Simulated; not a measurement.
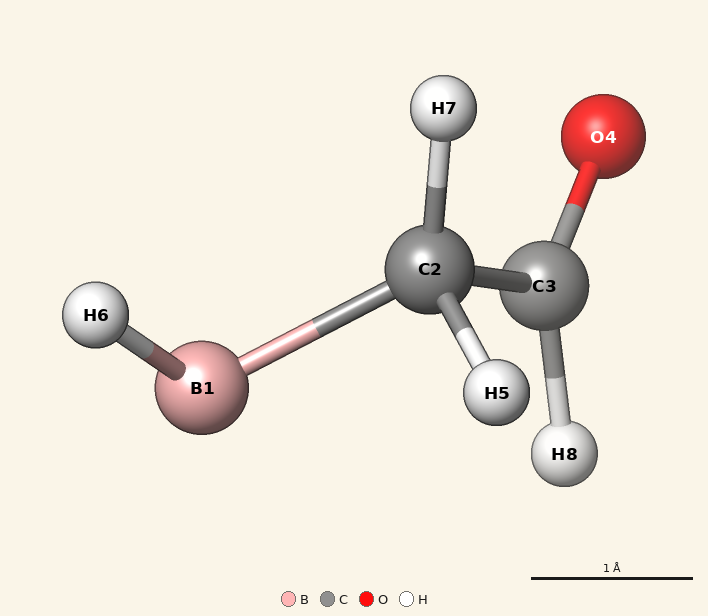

Numbered structure. State: charge −1, singlet. Computed geometry: PBE0-D4/def2-TZVPD optimisation. No frequency run is at hand to confirm it as a minimum.

### What is the geometry at C3?

C3 has 3 neighbours (C2 at 1.47, O4 at 1.22, H8 at 1.11 Å); the arrangement is trigonal planar.

### Describe the coordination of atom 1.

B1 has 2 neighbours (C2 at 1.60, H6 at 1.23 Å); the arrangement is bent.

### What is the dihedral angle B1–C2–C3–O4?

120° in size, that is anticlinal.

The PBE0-D4/def2-TZVPD run behind this (8 atoms in its input) took 52 s of wall time on 2 threads of Arm Neoverse V1. The host was shared, and the program was a development build.
